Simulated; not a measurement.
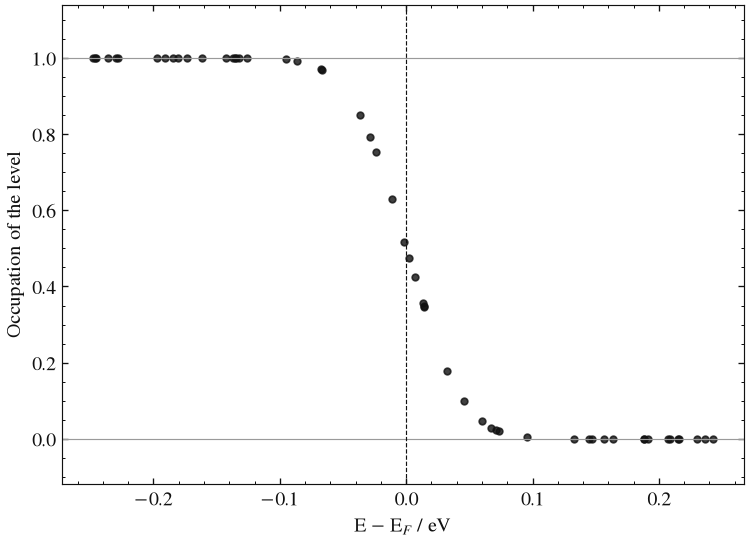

Occupations of the one-electron levels of the k mesh against their energy, from a run on RhN, space group F-43m (No. 216), 2 atoms in the cell, with the program.

Which smearing scheme was used (Fermi-Dirac, Gaussian, Methfessel-Paxton or cold), and about what width?

Answer. Gaussian smearing with a width of 0.05 eV. The occupations stay between 0 and 1 and die off fast, as an error function; the slope at the Fermi level is 1/(√π × width).

The run behind this (2 atoms in its input) took 4.4 s of wall time on 2 threads of Arm Neoverse V1, with a peak memory of 0.36 GiB. The host was shared, so the time is rough. The program was a development build.
